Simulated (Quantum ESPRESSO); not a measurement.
# Dipole at the next field: 1T-SrI2, 1 layer

How the rows were computed: Quantum ESPRESSO 7.5, PBE, GBRV ultrasoft; sawtooth field along the normal with dipole correction, ions clamped, threshold 1e-9 Ry; cell area 20.245 Å².

| field (V/Å) | dipole (e Å a cell) |
| --- | --- |
| 0 | 0.00000 |
| 0.1 | 0.05519 |
| 0.2 | 0.11043 |

To predict: What is the dipole at 0.4 V/Å, and what electrostatic thickness 4πα/A follows from the rows?

**Worked estimate.** The slope is (0.11043 − (0.00000))/0.2 = 0.5521 e Å²/V, so 4πα/A = 180.95 × 0.5521/20.245 = 4.94 Å. Linear response gives p = 0.00000 + 0.5521 × (0.4) = 0.22086 e Å; a parabola through the three rows gives 0.22106.

**Check.** p = 0.22094 e Å. The line misses by 0.0 % of the induced dipole and the parabola by 0.1 %. The response is linear over this range.

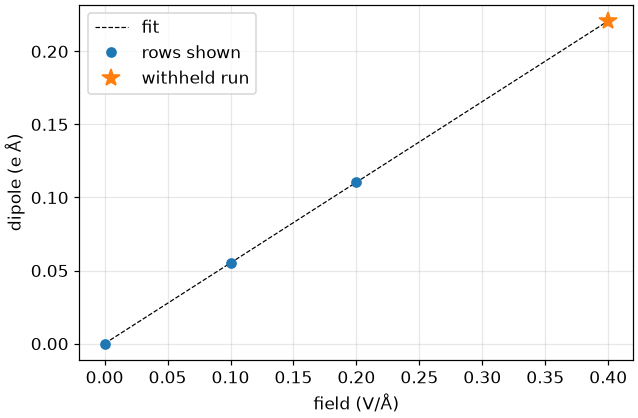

The rows shown, the fit and the withheld run.

Caveats: Electrons alone respond; local and semilocal functionals tend to overscreen.

Wall times in the study that this comes from, which may hold more runs than are used here (Quantum ESPRESSO's pw.x, SCF, PBE, SrI2, 3 atoms, k-mesh 6×6×1, cutoff 40 Ry): 4 runs, 24 to 29 s each, on 4 MPI ranks of Arm Neoverse V2, shared host.
